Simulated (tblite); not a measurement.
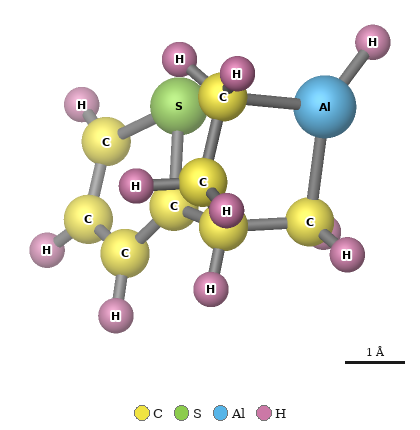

*The starting structure (ball-and-stick view, seen at a tilt). Sticks mark near contacts.*

# Run report: C8H11AlS, geometry relaxation (part 1 of 4)

C8H11AlS, computed with GFN2-xTB geometry optimisation, gas phase (tblite 0.8.0).

It belongs to a series of runs on one base structure; here: H on C replaced by 2-thienyl.

Input file:
```
{"job": {"kind": "relax", "xc": "GFN2-xTB", "basis": "xTB"}, "charge": 0, "multiplicity": 1}
C      3.087300     0.189900    -0.093000
C      2.774400     0.368000     1.224300
S      0.913800     0.213400     1.515100
C      0.806300    -0.055500    -0.281800
C     -0.552100    -0.294900    -0.883800
C     -1.486400     0.845900    -0.750300
C     -1.894200     1.072400     0.667300
Al    -2.055500    -0.837500     1.249200
C     -1.148800    -1.577200    -0.391600
C      2.022200    -0.035900    -0.892100
H      4.118100     0.241100    -0.454900
H      3.529400     0.554900     2.020300
H     -0.364800    -0.436900    -1.963500
H     -0.930900     1.776700    -1.082400
H     -2.344100     0.769800    -1.453800
H     -2.923700     1.495500     0.684600
H     -1.193100     1.651500     1.294100
H     -2.121700    -1.441700     2.705500
H     -1.961400    -1.966700    -1.040400
H     -0.396500    -2.331800    -0.092200
H      2.112900    -0.184200    -1.981200
```

The first line tells a small driver script what to run in tblite; the rest is the geometry in Å.

Launch command:
```bash
OMP_NUM_THREADS=1 python <driver script> task.json out
```

What the program printed:
```
step      E/eV     max force
  0    -733.63183    3.865
  1    -734.25365    2.419
  2    -734.49402    0.890
  3    -734.61318    0.683
  4    -734.66806    0.694
  5    -734.72197    0.435
  6    -734.75055    0.441
  7    -734.77514    0.428
  8    -734.78568    0.223
  9    -734.79321    0.182
 10    -734.79950    0.197
 11    -734.80520    0.155
 12    -734.80997    0.171
 13    -734.81480    0.154
 14    -734.82001    0.168
 15    -734.82485    0.177
 16    -734.82877    0.150
 17    -734.83258    0.157
 18    -734.83723    0.183
 19    -734.84277    0.193
 20    -734.84868    0.170
 21    -734.85466    0.202
 22    -734.86101    0.202
 23    -734.86797    0.199
 24    -734.87504    0.189
 25    -734.88168    0.234
 26    -734.88803    0.188
 27    -734.89429    0.192
 28    -734.90025    0.199
 29    -734.90590    0.178
 30    -734.91176    0.187
 31    -734.91838    0.200
 32    -734.92506    0.173
 33    -734.93050    0.170
 34    -734.93496    0.212
 35    -734.93929    0.193
 36    -734.94394    0.212
 37    -734.94889    0.148
 38    -734.95364    0.111
 39    -734.95552    0.091
 40    -734.95782    0.099
 41    -734.95920    0.067
 42    -734.96010    0.068
 43    -734.96058    0.049
 44    -734.96093    0.039
 45    -734.96121    0.034
 46    -734.96142    0.037
 47    -734.96158    0.033
 48    -734.96172    0.029
 49    -734.96188    0.028
 50    -734.96206    0.037
 51    -734.96224    0.033
 52    -734.96237    0.024
 53    -734.96249    0.026
 54    -734.96263    0.028
 55    -734.96280    0.033
 56    -734.96303    0.032
 57    -734.96333    0.044
 58    -734.96374    0.054
 59    -734.96428    0.056
 60    -734.96495    0.065
 61    -734.96566    0.069
 62    -734.96637    0.083
 63    -734.96715    0.079
 64    -734.96813    0.076
 65    -734.96927    0.087
 66    -734.97046    0.097
 67    -734.97167    0.117
 68    -734.97297    0.098
 69    -734.97437    0.091
 70    -734.97483    0.194
 71    -734.97595    0.117
 72    -734.97713    0.068
 73    -734.97795    0.057
 74    -734.98074    0.137
 75    -734.98216    0.146
 76    -734.98402    0.098
 77    -734.98497    0.084
 78    -734.98588    0.079
 79    -734.98686    0.082
 80    -734.98857    0.081
 81    -734.99003    0.093
 82    -734.99201    0.106
 83    -734.99399    0.091
 84    -734.99559    0.093
 85    -734.99682    0.150
 86    -734.99820    0.096
 87    -735.00023    0.072
 88    -735.00208    0.090
 89    -735.00357    0.104
 90    -735.00553    0.111
 91    -735.00763    0.105
 92    -735.01000    0.083
 93    -735.01231    0.100
 94    -735.01493    0.112
 95    -735.01801    0.114
 96    -735.02154    0.127
 97    -735.02426    0.149
 98    -735.02767    0.133
 99    -735.03012    0.094
100    -735.03240    0.105
101    -735.03436    0.108
102    -735.03660    0.125
103    -735.03872    0.165
104    -735.04038    0.080
105    -735.04168    0.054
106    -735.04230    0.068
107    -735.04299    0.060
108    -735.04340    0.045
109    -735.04374    0.038
110    -735.04403    0.041
111    -735.04433    0.058
112    -735.04465    0.038
113    -735.04495    0.028
114    -735.04520    0.026
115    -735.04542    0.033
116    -735.04564    0.031
117    -735.04585    0.025
118    -735.04599    0.028
119    -735.04607    0.023
120    -735.04612    0.018
121    -735.04616    0.013
122    -735.04619    0.012
123    -735.04621    0.012
124    -735.04623    0.010
```

Trajectory as extended XYZ (Å, eV, eV/Å), 38 of the 125 frames kept, from step=0 to step=124:
```
21
Properties=species:S:1:pos:R:3:forces:R:3 step=0 energy=-733.63183
C     3.0873    0.1899   -0.0930    2.1300   0.6410   2.5090
C     2.7744    0.3680    1.2243   -0.7110  -0.1610   0.5700
S     0.9138    0.2134    1.5151    3.1150  -0.1240  -2.2840
C     0.8063   -0.0555   -0.2818   -0.7120   0.1810   1.3160
C    -0.5521   -0.2949   -0.8838    1.8070  -1.0650  -1.6560
C    -1.4864    0.8459   -0.7503    0.3010   2.8110  -0.9990
C    -1.8942    1.0724    0.6673   -1.8490  -0.4440   1.5360
Al   -2.0555   -0.8375    1.2492    0.9520  -0.0910   0.7530
C    -1.1488   -1.5772   -0.3916   -1.2140  -1.0810   1.7940
C     2.0222   -0.0359   -0.8921   -2.5640  -0.5580  -2.3540
H     4.1181    0.2411   -0.4549   -0.4540  -0.0090   0.2270
H     3.5294    0.5549    2.0203   -1.2670  -0.1840  -0.5990
H    -0.3648   -0.4369   -1.9635    0.2370   0.1880  -0.0960
H    -0.9309    1.7767   -1.0824   -0.4100  -0.6600  -0.0730
H    -2.3441    0.7698   -1.4538    0.3550  -0.2910   0.5340
H    -2.9237    1.4955    0.6846    0.6310   0.6130   0.1400
H    -1.1931    1.6515    1.2941   -0.5450   0.1680  -0.5600
H    -2.1217   -1.4417    2.7055   -0.1890   0.0970  -0.3670
H    -1.9614   -1.9667   -1.0404    0.8820  -0.1550  -0.2850
H    -0.3965   -2.3318   -0.0922   -0.3620   0.0610  -0.7900
H     2.1129   -0.1842   -1.9812   -0.1330   0.0650   0.6850
21
Properties=species:S:1:pos:R:3:forces:R:3 step=3 energy=-734.61318
C     3.0957    0.1987   -0.0600    0.1380  -0.0340  -0.4720
C     2.7465    0.3579    1.2390    0.4490  -0.1040  -0.5000
S     1.0468    0.2095    1.4325   -0.5160  -0.0370   0.4460
C     0.7909   -0.0554   -0.2562    0.3590  -0.1440  -0.4570
C    -0.5253   -0.3208   -0.9105   -0.3500   0.0990   0.1620
C    -1.4742    0.9015   -0.7584    0.1330  -0.3130   0.2460
C    -1.9494    1.0475    0.7072   -0.1010   0.0980  -0.2250
Al   -2.0008   -0.8377    1.2931    0.4700   0.1470   0.4210
C    -1.1936   -1.5993   -0.3247    0.1470   0.0880  -0.1830
C     1.9898   -0.0384   -0.9076    0.0880   0.0250  -0.0620
H     4.1075    0.2425   -0.4415   -0.1560   0.0270   0.1850
H     3.4654    0.5484    2.0099   -0.4040   0.0150   0.3680
H    -0.3435   -0.4362   -1.9890    0.1610  -0.1030   0.1330
H    -0.9327    1.7831   -1.0964   -0.0040   0.1840  -0.0360
H    -2.3284    0.7585   -1.4304    0.0860  -0.0610   0.1490
H    -2.9155    1.5440    0.6956   -0.0950   0.5310   0.1250
H    -1.2288    1.6599    1.2682   -0.3400   0.0970  -0.0780
H    -2.1334   -1.4388    2.6901   -0.1340  -0.0890   0.1150
H    -1.9173   -1.9817   -1.0573    0.2990  -0.2030  -0.0920
H    -0.4120   -2.3414   -0.1333   -0.1290  -0.2190  -0.3440
H     2.1036   -0.1848   -1.9708   -0.0990  -0.0020   0.0970
21
Properties=species:S:1:pos:R:3:forces:R:3 step=7 energy=-734.77514
C     3.1047    0.1980   -0.0914    0.0810  -0.0040   0.0800
C     2.7606    0.3405    1.2056   -0.2990   0.0050   0.3060
S     1.0395    0.1966    1.4313    0.0180  -0.1040  -0.1960
C     0.8031   -0.0728   -0.2734    0.0490   0.0290   0.0920
C    -0.5268   -0.3217   -0.9016    0.0780   0.0000   0.0530
C    -1.4637    0.8992   -0.7420   -0.0960   0.0210  -0.0110
C    -1.9876    1.0636    0.7003    0.0390   0.1460   0.1150
Al   -1.9126   -0.8129    1.3494    0.0530   0.0240  -0.1110
C    -1.1855   -1.6013   -0.3250    0.0930  -0.1130   0.0100
C     1.9936   -0.0387   -0.9276    0.0310  -0.0320   0.0260
H     4.1200    0.2487   -0.4322    0.0900   0.0240  -0.1100
H     3.3882    0.5467    2.0536   -0.1140  -0.0500  -0.0720
H    -0.3222   -0.4497   -1.9730   -0.0470   0.0060  -0.0090
H    -0.9401    1.7956   -1.0962   -0.0280  -0.0620   0.0840
H    -2.3131    0.7431   -1.4045   -0.0950  -0.0750  -0.1040
H    -2.9226    1.6304    0.7095   -0.0290   0.0190  -0.1280
H    -1.2815    1.6852    1.2567    0.0860   0.1970   0.1300
H    -2.1563   -1.4555    2.7151    0.0300  -0.0220   0.1080
H    -1.8693   -2.0124   -1.0760   -0.1150   0.0800   0.0190
H    -0.4260   -2.3771   -0.1963    0.1880  -0.0690  -0.0620
H     2.0887   -0.1888   -1.9829   -0.0140  -0.0210  -0.2180
21
Properties=species:S:1:pos:R:3:forces:R:3 step=10 energy=-734.79950
C     3.1099    0.1972   -0.0845   -0.0480  -0.0270  -0.0220
C     2.7413    0.3362    1.2136    0.0710  -0.0330  -0.1230
S     1.0286    0.1837    1.4210   -0.0460  -0.0590   0.0240
C     0.8096   -0.0741   -0.2748    0.0520  -0.0080  -0.1890
C    -0.5212   -0.3218   -0.8965   -0.0820  -0.0290  -0.0390
C    -1.4713    0.8978   -0.7389    0.0160  -0.0700   0.0630
C    -1.9880    1.0823    0.7087    0.0530  -0.0130   0.0440
Al   -1.8943   -0.8067    1.3495   -0.0270  -0.0310   0.0570
C    -1.1718   -1.6121   -0.3270    0.0390  -0.0210   0.0640
C     2.0019   -0.0423   -0.9335    0.0340  -0.0020   0.0240
H     4.1290    0.2526   -0.4396   -0.1650   0.0200   0.1060
H     3.3659    0.5421    2.0597   -0.0630  -0.0270   0.0420
H    -0.3244   -0.4508   -1.9680   -0.0290   0.0350  -0.0570
H    -0.9449    1.7910   -1.0876   -0.0130   0.0050  -0.0220
H    -2.3191    0.7331   -1.4090    0.0130  -0.0310   0.0480
H    -2.9262    1.6460    0.6985    0.0190  -0.0190  -0.0540
H    -1.2820    1.7107    1.2677   -0.0110   0.1170  -0.0180
H    -2.1555   -1.4594    2.7291    0.0860   0.0780  -0.0940
H    -1.8732   -2.0081   -1.0748   -0.0180   0.0850   0.0930
H    -0.4084   -2.3900   -0.2141    0.0940  -0.0020  -0.0840
H     2.0849   -0.1905   -1.9999    0.0250   0.0320   0.1380
21
Properties=species:S:1:pos:R:3:forces:R:3 step=13 energy=-734.81480
C     3.1069    0.1932   -0.0816   -0.0300   0.0040  -0.0020
C     2.7315    0.3281    1.2116   -0.0300  -0.0380   0.0610
S     1.0185    0.1646    1.4098   -0.0510  -0.0320  -0.0190
C     0.8137   -0.0766   -0.2930   -0.1040  -0.0280   0.1040
C    -0.5232   -0.3264   -0.8989    0.0530   0.0000  -0.0550
C    -1.4737    0.8904   -0.7296    0.0620   0.0240  -0.0170
C    -1.9826    1.0941    0.7217    0.0100  -0.0370  -0.0520
Al   -1.8812   -0.8040    1.3559    0.0570   0.0700  -0.0340
C    -1.1557   -1.6223   -0.3186    0.0470   0.0810  -0.0220
C     2.0103   -0.0454   -0.9372   -0.1510   0.0060  -0.0270
H     4.1189    0.2589   -0.4318    0.0960   0.0230   0.0360
H     3.3385    0.5339    2.0689    0.0090  -0.0230   0.0420
H    -0.3318   -0.4471   -1.9738   -0.0840  -0.0010  -0.0330
H    -0.9515    1.7862   -1.0842   -0.0260  -0.0500  -0.0310
H    -2.3213    0.7208   -1.4029    0.0280  -0.0010   0.1460
H    -2.9247    1.6545    0.6831    0.0500  -0.0810   0.0300
H    -1.2856    1.7464    1.2715   -0.0600  -0.0060  -0.0950
H    -2.1424   -1.4516    2.7276    0.0630   0.0340  -0.0070
H    -1.8784   -1.9938   -1.0594   -0.0070  -0.0090   0.1160
H    -0.3829   -2.3993   -0.2411   -0.0400   0.0540  -0.0640
H     2.0877   -0.1876   -1.9986    0.1070   0.0080  -0.0760
21
Properties=species:S:1:pos:R:3:forces:R:3 step=17 energy=-734.83258
C     3.0957    0.1901   -0.0760    0.0220   0.0240   0.0530
C     2.7122    0.3090    1.2182   -0.0200  -0.0220   0.0060
S     0.9967    0.1358    1.4009   -0.0090  -0.0090   0.0370
C     0.8066   -0.0850   -0.3025    0.0930   0.0100  -0.0880
C    -0.5224   -0.3288   -0.9118   -0.0280   0.0300  -0.0010
C    -1.4659    0.8839   -0.7220   -0.0470   0.0400  -0.0600
C    -1.9702    1.0998    0.7250    0.0120   0.0240  -0.0230
Al   -1.8497   -0.7884    1.3579    0.1390  -0.0170   0.0700
C    -1.1319   -1.6177   -0.3126   -0.0810  -0.0140  -0.0170
C     2.0034   -0.0452   -0.9443    0.1480   0.0340   0.0160
H     4.1167    0.2706   -0.4110   -0.0670  -0.0060   0.0450
H     3.3082    0.5168    2.0851   -0.0130  -0.0500  -0.0280
H    -0.3578   -0.4431   -1.9914    0.0130  -0.0150  -0.0100
H    -0.9592    1.7766   -1.0916    0.0530   0.0670  -0.0810
H    -2.3249    0.7048   -1.3683   -0.1030  -0.0120  -0.0500
H    -2.9182    1.6429    0.6718   -0.0870  -0.0630   0.0350
H    -1.2981    1.7867    1.2560    0.0650  -0.0100  -0.0020
H    -2.1101   -1.4334    2.7241    0.0470   0.0120   0.0460
H    -1.8913   -1.9804   -1.0158   -0.0820  -0.0650  -0.0100
H    -0.3611   -2.3973   -0.2849   -0.0360   0.0150   0.0100
H     2.1122   -0.1808   -2.0074   -0.0180   0.0290   0.0480
21
Properties=species:S:1:pos:R:3:forces:R:3 step=20 energy=-734.84868
C     3.0897    0.1933   -0.0570    0.0340  -0.0270  -0.0420
C     2.6855    0.2851    1.2324    0.1470   0.0210  -0.0420
S     0.9739    0.1067    1.3965   -0.0550  -0.0320  -0.1390
C     0.8122   -0.0913   -0.3186   -0.0760   0.0420  -0.1240
C    -0.5239   -0.3241   -0.9272   -0.0570  -0.0490  -0.0420
C    -1.4665    0.8901   -0.7314   -0.0500  -0.0060  -0.0350
C    -1.9562    1.1083    0.7195    0.0180   0.0130   0.0200
Al   -1.7858   -0.7721    1.3707    0.0450  -0.0210   0.1270
C    -1.1268   -1.6117   -0.3137   -0.0330  -0.0500  -0.0180
C     2.0168   -0.0372   -0.9481   -0.0780  -0.0040   0.0290
H     4.1118    0.2812   -0.3823   -0.0060   0.0090   0.0810
H     3.2811    0.4889    2.0965    0.0160  -0.0370   0.1120
H    -0.3824   -0.4437   -2.0106    0.0910   0.0020   0.0380
H    -0.9574    1.7787   -1.1183   -0.1090  -0.0170  -0.0610
H    -2.3488    0.6895   -1.3421    0.0460   0.0740  -0.1460
H    -2.9282    1.6124    0.6730    0.0090  -0.0500   0.0560
H    -1.2981    1.8180    1.2358    0.0400   0.0480   0.0060
H    -2.0672   -1.4141    2.7345    0.0880   0.0230   0.0470
H    -1.9215   -1.9843   -0.9737   -0.0190   0.0330  -0.0570
H    -0.3545   -2.3889   -0.3234   -0.0340  -0.0380   0.0380
H     2.1371   -0.1678   -2.0133   -0.0180   0.0650   0.1520
21
Properties=species:S:1:pos:R:3:forces:R:3 step=23 energy=-734.86797
C     3.0859    0.1931   -0.0405   -0.0400  -0.0250   0.0190
C     2.6733    0.2626    1.2447   -0.1080  -0.0090   0.0740
S     0.9502    0.0741    1.3728    0.0680   0.0250   0.0440
C     0.8059   -0.0911   -0.3484   -0.1000   0.0140   0.1710
C    -0.5359   -0.3248   -0.9482   -0.0020  -0.0080  -0.0020
C    -1.4755    0.8957   -0.7478   -0.0120  -0.0690   0.0130
C    -1.9384    1.1163    0.7152    0.0490  -0.0500   0.0000
Al   -1.7079   -0.7568    1.4007   -0.0320   0.0540  -0.1180
C    -1.1315   -1.6110   -0.3165    0.0160   0.0340   0.0120
C     2.0234   -0.0271   -0.9457   -0.0980   0.0130  -0.0080
H     4.1095    0.2931   -0.3415    0.1290   0.0060  -0.0390
H     3.2550    0.4525    2.1234   -0.0390  -0.0480   0.0460
H    -0.3922   -0.4459   -2.0285    0.0270  -0.0300  -0.0530
H    -0.9720    1.7803   -1.1581   -0.1520  -0.0760   0.0210
H    -2.3684    0.6869   -1.3409    0.0660   0.0830  -0.1240
H    -2.9376    1.5714    0.6871    0.1250  -0.0240   0.0670
H    -1.2923    1.8543    1.2129   -0.0580   0.0360  -0.0740
H    -2.0074   -1.3914    2.7573    0.1270   0.0000   0.1200
H    -1.9556   -1.9856   -0.9413    0.0560   0.0950  -0.0370
H    -0.3578   -2.3864   -0.3552   -0.0580  -0.0650   0.0310
H     2.1604   -0.1435   -2.0020    0.0370   0.0420  -0.1610
```

Time and hardware: the GFN2-xTB geometry optimisation behind this (21 atoms in its input) took 2.3 s of wall time on one thread of Arm Neoverse N1, with a peak memory of 0.18 GiB. The host was shared with other jobs, which can slow a run.
